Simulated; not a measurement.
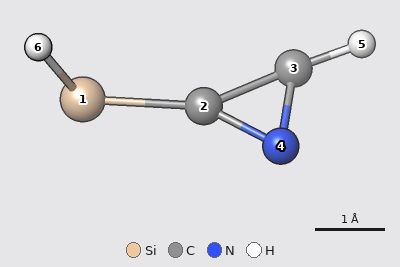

This is the input geometry for a relaxation of C$_{2}$H$_{2}$NSi (charge +1). The picture is a ball-and-stick view, seen at a tilt.



These are results of RKS PBE-D4/def2-SVP, not measurements.

Input
```yaml
crystal:
  periodic: [false, false, false]
  atoms:
    - {symbol: Si, position_ang: [-0.816963, 0.692158, 0.109423]}
    - {symbol: C, position_ang: [0.481720, -0.504081, -0.065422]}
    - {symbol: C, position_ang: [1.894994, -0.825411, -0.249643]}
    - {symbol: N, position_ang: [0.934312, -1.737866, -0.130430]}
    - {symbol: H, position_ang: [2.890254, -1.189983, -0.237636]}
    - {symbol: H, position_ang: [-1.078235, 1.179950, 1.471187]}
basis:
  gaussian: {orbitals: def2-SVP}
total_charge: 1
hamiltonian: {xc: pbe, dispersion: d4}
relax: {f_tol: 0.03, max_steps: 250}
```

Command:
```bash
dft run in.yaml --threads 2 --pin off --events-out ev --progress --plain --max-ram 4352MiB
```

Where does the relaxation end?

After 7 accepted moves (8 points after the start) the energy has fallen by 26.8 kcal/mol. The largest force component goes from 3.9 to 0.012 eV/Å. The line search rejected the trial step at point 4 of the run, counted from 0. The largest move after the best rigid fit is that of H6, 0.44 Å. Largest moves by element: H 0.44 Å, Si 0.27 Å, C 0.21 Å, N 0.18 Å. Among the contacts that change: Si1–C2 1.774 → 1.869 Å, C2–N4 1.316 → 1.410 Å, Si1–H6 1.470 → 1.539 Å, C2–C3 1.461 → 1.395 Å. Among the angles between lasting bonds that change: C2–Si1–H6 116.4° → 84.7°, N4–C3–H5 116.2° → 142.0°, C2–C3–H5 169.3° → 155.1°. Cost: 9 s on 2 threads of Arm Neoverse V2, on a shared host.

The structure at the end:

```xyz
6

Si   -0.8670    0.8445   -0.1038
C     0.4941   -0.4311    0.0072
C     1.7764   -0.9619   -0.1355
N     0.7892   -1.8081   -0.0560
H     2.8737   -0.9134   -0.2459
H    -0.7603    0.8848    1.4314
```

The end point in the same view:

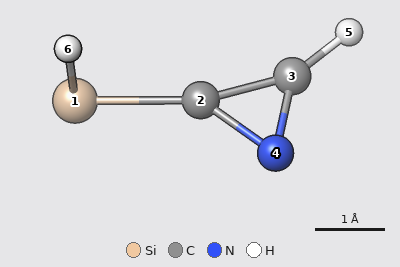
